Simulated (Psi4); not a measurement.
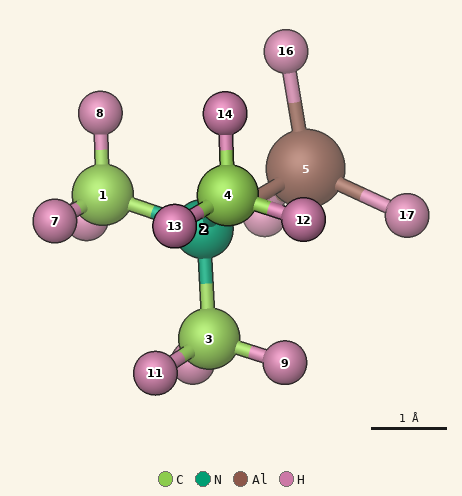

Fig. 1: The input geometry (ball-and-stick view, seen at a tilt; atoms are numbered from 1 in the order of the input). Sticks mark near contacts. Bond lengths as drawn: Al–H 1.61 Å, Al–N 2.05 Å, C–H 0.93 to 1.10 Å and C–N 1.47 Å.

**Run report: C$_{3}$H$_{12}$AlN, single-point calculation**

The run: single-point calculation of C$_{3}$H$_{12}$AlN. Method and program: CAM-B3LYP/def2-SVP, RKS (Psi4 1.11).

**Log**
```
Psi4 1.11 release

   => Loading Basis Set <=

    Name: DEF2-SVP
    Role: ORBITAL
    Keyword: BASIS

         ---------------------------------------------------------
                                   SCF
                              RKS Reference
                        1 Threads,   1525 MiB Core
         ---------------------------------------------------------

  ==> Geometry <==

    Molecular point group: c1
    Full point group: C1

    Geometry (in Angstrom), charge = 0, multiplicity = 1:

       Center              X                  Y                   Z               Mass
    ------------   -----------------  -----------------  -----------------  -----------------
         C           -0.373655269668    -0.208654069375    -1.612821899118    12.000000000000
         N           -0.373655269668    -0.208654069375    -0.145723899118    14.003074004430
         C           -0.373655269668    -1.586130038420     0.359211710576    12.000000000000
         C           -1.546371815756     0.513955353462     0.359220261740    12.000000000000
         AL           1.323424455963     0.739022800301     0.515866213123    26.981538530000
         H            0.515357731067    -0.727311178957    -1.971871161725     1.007825032230
         H           -1.135160525471    -0.633306145827    -1.941219903603     1.007825032230
         H           -0.347686483453     0.820272916258    -1.971879509782     1.007825032230
         H           -0.348754324587    -1.569132259106     1.448872696625     1.007825032230
         H            0.515794213463    -2.101623844122    -0.003316495402     1.007825032230
         H           -1.269091665630    -2.121094963788     0.022293704079     1.007825032230
         H           -1.518286688437     0.527161831744     1.448859376822     1.007825032230
         H           -2.471551922636     0.031649991896     0.023187959474     1.007825032230
         H           -1.519173462054     1.541307034900    -0.004182238392     1.007825032230
         H            2.440575994801    -0.205563142150    -0.146278698372     1.007825032230
         H            1.103468399710     2.186745589881    -0.143271591329     1.007825032230
         H            1.105907833976     0.615462738832     2.102098195192     1.007825032230

  Running in c1 symmetry.

  Rotational constants: A =      0.15376  B =      0.09273  C =      0.09273 [cm^-1]
  Rotational constants: A =   4609.58498  B =   2780.06035  C =   2779.92926 [MHz]
  Nuclear repulsion =  254.327854579222247

  Charge       = 0
  Multiplicity = 1
  Electrons    = 50
  Nalpha       = 25
  Nbeta        = 25

  ==> Algorithm <==

  SCF Algorithm Type is DF.
  DIIS enabled.
  MOM disabled.
  Fractional occupation disabled.
  Guess Type is SAD.
  Energy threshold   = 1.00e-06
  Density threshold  = 1.00e-06
  Integral threshold = 1.00e-12

  ==> Primary Basis <==

  Basis Set: DEF2-SVP
    Blend: DEF2-SVP
    Number of shells: 68
    Number of basis functions: 134
    Number of Cartesian functions: 139
    Spherical Harmonics?: true
    Max angular momentum: 2

  ==> DFT Potential <==

   => LibXC <=

    Version 7.1.2

   => Composite Functional: CAM-B3LYP <=

    CAM-B3LYP Hyb-GGA Exchange-Correlation Functional

    Deriv               =              1
    GGA                 =           TRUE
    Meta                =          FALSE

    Exchange Hybrid     =           TRUE
    MP2 Hybrid          =          FALSE

   => Exchange Functionals <=

    0.3500         Becke 88 [omega = 0.3300]
    0.4600   Short-range recipe for B88 functional - erf [omega = 0.3300]

   => Exact (HF) Exchange <=

    0.4600            HF,LR [omega = 0.3300]
    0.1900               HF

   => Correlation Functionals <=

    0.1900   Vosko, Wilk & Nusair (VWN5)
    0.8100   Lee, Yang & Parr

   => LibXC Density Thresholds  <==

    XC_HYB_GGA_XC_CAM_B3LYP:  1.00E-14

   => Molecular Quadrature <=

    Radial Scheme          =       TREUTLER
    Pruning Scheme         =           NONE
    Nuclear Scheme         =       TREUTLER

    Blocking Scheme        =         OCTREE
    BS radius alpha        =              1
    Pruning alpha          =              1
    Radial Points          =             75
    Spherical Points       =            302
    Total Points           =         359967
    Total Blocks           =           2683
    Max Points             =            256
    Max Functions          =            133
    Weights Tolerance      =       1.00E-15

   => Loading Basis Set <=

    Name: (DEF2-SVP AUX)
    Role: JKFIT
    Keyword: DF_BASIS_SCF

  ==> Integral Setup <==

  DFHelper Memory: AOs need 0.265 GiB; user supplied 0.265 GiB.
  SCF_SUBTYPE=INCORE selected. In-core MEM_DF algorithm will be used.
  Using in-core AOs.

  ==> MemDFJK: Density-Fitted J/K Matrices <==

    J tasked:                   Yes
    K tasked:                   Yes
    wK tasked:                  Yes
    Omega:                3.300E-01
    Memory [MiB]:               270
    Algorithm:                 Core
    Schwarz Cutoff:           1E-12
    Mask sparsity (%):       0.6015
    Fitting Condition:        1E-10

   => Auxiliary Basis Set <=

  Basis Set: (DEF2-SVP AUX)
    Blend: DEF2-UNIVERSAL-JKFIT
    Number of shells: 210
    Number of basis functions: 646
    Number of Cartesian functions: 755
    Spherical Harmonics?: true
    Max angular momentum: 4

  Cached 50.0% of DFT collocation blocks in 0.552 [GiB].

  Minimum eigenvalue in the overlap matrix is 6.2454430316E-03.
  Reciprocal condition number of the overlap matrix is 8.6312667759E-04.
    Using symmetric orthogonalization.

  ==> Pre-Iterations <==

  SCF Guess: Superposition of Atomic Densities via on-the-fly atomic UHF (no occupation information).

   -------------------------
    Irrep   Nso     Nmo
   -------------------------
     A        134     134
   -------------------------
    Total     134     134
   -------------------------

  ==> Iterations <==

                           Total Energy        Delta E     RMS |[F,P]|

   @DF-RKS iter SAD:  -417.86276472418564   -4.17863e+02   0.00000e+00
   @DF-RKS iter   1:  -418.17859442985628   -3.15830e-01   4.50553e-03 DIIS/ADIIS
   @DF-RKS iter   2:  -418.25628980712463   -7.76954e-02   3.68503e-03 DIIS/ADIIS
   @DF-RKS iter   3:  -418.38077033690524   -1.24481e-01   5.37501e-04 DIIS/ADIIS
   @DF-RKS iter   4:  -418.38267799637242   -1.90766e-03   2.23529e-04 DIIS/ADIIS
   @DF-RKS iter   5:  -418.38304695301764   -3.68957e-04   3.66020e-05 DIIS
   @DF-RKS iter   6:  -418.38305823667923   -1.12837e-05   6.00202e-06 DIIS
   @DF-RKS iter   7:  -418.38305859724136   -3.60562e-07   1.17797e-06 DIIS
   @DF-RKS iter   8:  -418.38305860962168   -1.23803e-08   4.64187e-07 DIIS
  Energy and wave function converged.

  ==> Post-Iterations <==

   Electrons on quadrature grid:
      Ntotal   =   49.9996878390 ; deviation = -3.122e-04

    Orbital Energies [Eh]
    ---------------------

    Doubly Occupied:

       1A    -56.045884     2A    -14.467016     3A    -10.311513
       4A    -10.311508     5A    -10.296484     6A     -4.151831
       7A     -2.710141     8A     -2.705528     9A     -2.705526
      10A     -1.058681    11A     -0.830959    12A     -0.820441
      13A     -0.713258    14A     -0.610758    15A     -0.584165
      16A     -0.578247    17A     -0.516993    18A     -0.502578
      19A     -0.468459    20A     -0.467311    21A     -0.465793
      22A     -0.443895    23A     -0.368147    24A     -0.318157
      25A     -0.318123

    Virtual:

      26A      0.062550    27A      0.100440    28A      0.122705
      29A      0.126663    30A      0.134694    31A      0.141164
      32A      0.143277    33A      0.169439    34A      0.170103
      35A      0.170590    36A      0.186699    37A      0.195554
      38A      0.201501    39A      0.219902    40A      0.238448
      41A      0.250200    42A      0.250839    43A      0.362691
      44A      0.362953    45A      0.429564    46A      0.429857
      47A      0.446239    48A      0.447802    49A      0.458156
      50A      0.546167    51A      0.596598    52A      0.598851
      53A      0.620864    54A      0.629971    55A      0.638908
      56A      0.665339    57A      0.670585    58A      0.686213
      59A      0.686418    60A      0.694669    61A      0.703878
      62A      0.705814    63A      0.718214    64A      0.734158
      65A      0.764622    66A      0.767696    67A      0.783852
      68A      0.809271    69A      0.858220    70A      0.884808
      71A      0.887297    72A      0.890974    73A      0.990971
      74A      0.996619    75A      1.017527    76A      1.162503
      77A      1.175046    78A      1.221455    79A      1.223641
      80A      1.335215    81A      1.410992    82A      1.518111
      83A      1.524791    84A      1.526752    85A      1.572959
      86A      1.576614    87A      1.612758    88A      1.675443
      89A      1.675502    90A      1.687305    91A      1.715397
      92A      1.747657    93A      1.761096    94A      1.793599
      95A      1.795038    96A      1.825851    97A      1.830246
      98A      1.842889    99A      1.856242   100A      1.883902
     101A      1.891466   102A      1.900351   103A      1.926657
     104A      1.964663   105A      2.015189   106A      2.045501
     107A      2.069548   108A      2.082249   109A      2.130160
     110A      2.208774   111A      2.232092   112A      2.272058
     113A      2.275862   114A      2.295851   115A      2.350127
     116A      2.361057   117A      2.425710   118A      2.477141
     119A      2.509830   120A      2.566614   121A      2.682442
     122A      2.707141   123A      2.761121   124A      2.775405
     125A      2.775541   126A      2.907769   127A      2.924709
     128A      2.928131   129A      2.967587   130A      3.103721
     131A      3.129999   132A      3.188076   133A      3.196983
     134A      3.380445

    Final Occupation by Irrep:
              A
    DOCC [    25 ]
    NA   [    25 ]
    NB   [    25 ]

  @DF-RKS Final Energy:  -418.38305860962168

   => Energetics <=

    Nuclear Repulsion Energy =            254.3278545792222474
    One-Electron Energy =               -1076.7146020432228397
    Two-Electron Energy =                 437.8895021087898840
    DFT Exchange-Correlation Energy =     -33.8858132544110191
    Empirical Dispersion Energy =           0.0000000000000000
    VV10 Nonlocal Energy =                  0.0000000000000000
    Total Energy =                       -418.3830586096216848

Computation Completed

Properties will be evaluated at   0.000000,   0.000000,   0.000000 [a0]

Properties computed using the SCF density matrix

 Multipole Moments:

 ------------------------------------------------------------------------------------
     Multipole            Electronic (a.u.)      Nuclear  (a.u.)        Total (a.u.)
 ------------------------------------------------------------------------------------

 L = 1.  Multiply by 2.5417464519 to convert [e a0] to [Debye]
 Dipole X            :          2.1862128           -3.9717583           -1.7855455
 Dipole Y            :          1.2208537           -2.2179452           -0.9970915
 Dipole Z            :          0.8325227           -1.5436299           -0.7111071
 Magnitude           :                                                    2.1651877

 ------------------------------------------------------------------------------------

	total time  =         14 seconds =       0.23 minutes

  Variable Map:
  ----------------------------------------------------------------------------
  "CURRENT ENERGY"              =>    -418.383058609622
  "CURRENT REFERENCE ENERGY"    =>    -418.383058609622
  "DD SOLVATION ENERGY"         =>       0.000000000000
  "DFT FUNCTIONAL TOTAL ENERGY" =>    -418.383058609622
  "DFT TOTAL ENERGY"            =>    -418.383058609622
  "DFT VV10 ENERGY"             =>       0.000000000000
  "DFT XC ENERGY"               =>     -33.885813254411
  "GRID ELECTRONS ALPHA"        =>      24.999843919514
  "GRID ELECTRONS BETA"         =>      24.999843919514
  "GRID ELECTRONS TOTAL"        =>      49.999687839027
  "NUCLEAR REPULSION ENERGY"    =>     254.327854579222
  "ONE-ELECTRON ENERGY"         =>   -1076.714602043223
  "PCM POLARIZATION ENERGY"     =>       0.000000000000
  "PE ENERGY"                   =>       0.000000000000
  "SCF ITERATION ENERGY"        =>    -418.383058609622
  "SCF ITERATIONS"              =>       8.000000000000
  "SCF TOTAL ENERGY"            =>    -418.383058609622
  "TWO-ELECTRON ENERGY"         =>     437.889502108790
  "XC GRID RADIAL POINTS"       =>      75.000000000000
  "XC GRID SPHERICAL POINTS"    =>     302.000000000000
  "XC GRID TOTAL POINTS"        =>  359967.000000000000

  Array Variable Map:
  ----------------------------------------------------------------------------
  "CURRENT DIPOLE"              =>      -1.785545518649 ... -0.711107143126 1 by 3
  "SCF DIPOLE"                  =>      -1.785545518649 ... -0.711107143126 1 by 3
  "SCF TOTAL ENERGIES"          =>    -417.862764724186 ... -418.383058609622 1 by 9

    Psi4 run time: 0:00:14.04
```

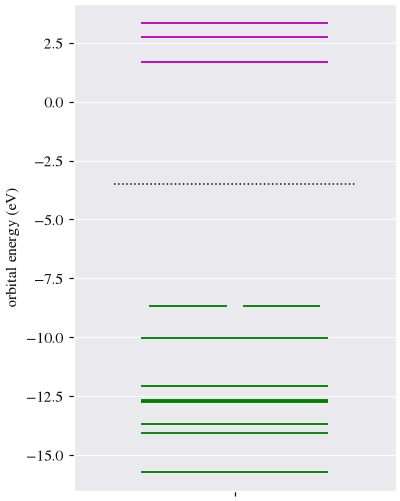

Fig. 2: Orbital energies near the frontier; the dotted line parts filled from empty levels, and levels within 0.02 eV of each other stand side by side. Highest filled −8.66 eV, lowest empty 1.70 eV, 10.36 eV apart.

This output came from the following input.

**Input (job.dat)**
```
memory 1600 MB

molecule m {
  0 1
  C
  N 1 1.467098
  C 2 1.467106 1 110.13121
  C 2 1.467105 1 110.13158 3 -121.64072
  Al 2 2.053259 1 108.79691 3 119.1797
  H 1 1.090076 2 109.23115 4 178.6189
  H 1 0.9317 6 109.48839 2 -121.29491
  H 1 1.090086 7 109.48637 6 119.11916
  H 3 1.090078 2 109.2323 1 178.61368
  H 3 1.090083 9 108.73413 2 119.13471
  H 3 1.096133 9 109.48275 10 119.57532
  H 4 1.090081 2 109.233 1 -178.55378
  H 4 1.096127 12 109.48232 2 121.29024
  H 4 1.09007 12 108.73426 13 119.57641
  H 5 1.605835 2 99.82558 1 -59.93386
  H 5 1.605847 15 117.15125 6 -80.01274
  H 5 1.605837 15 117.14702 6 132.92921
  units angstrom
  symmetry c1
}

set basis def2-SVP
set reference rks

E, wfn = energy('cam-b3lyp', return_wfn=True)
print_variables()
```

Command:
```bash
psi4 job.dat job.out -n 1
```

**Summary**

- outcome: converged
- total energy: −418.383059 hartree
- basis functions: 134
- HOMO: −8.66 eV
- LUMO: 1.70 eV
- dipole moment: 5.50 D
- hardware: 1 thread of Intel Xeon (Granite Rapids), 64 GiB of memory available, shared host
- wall time: 15 s
- peak memory: 1.1 GiB
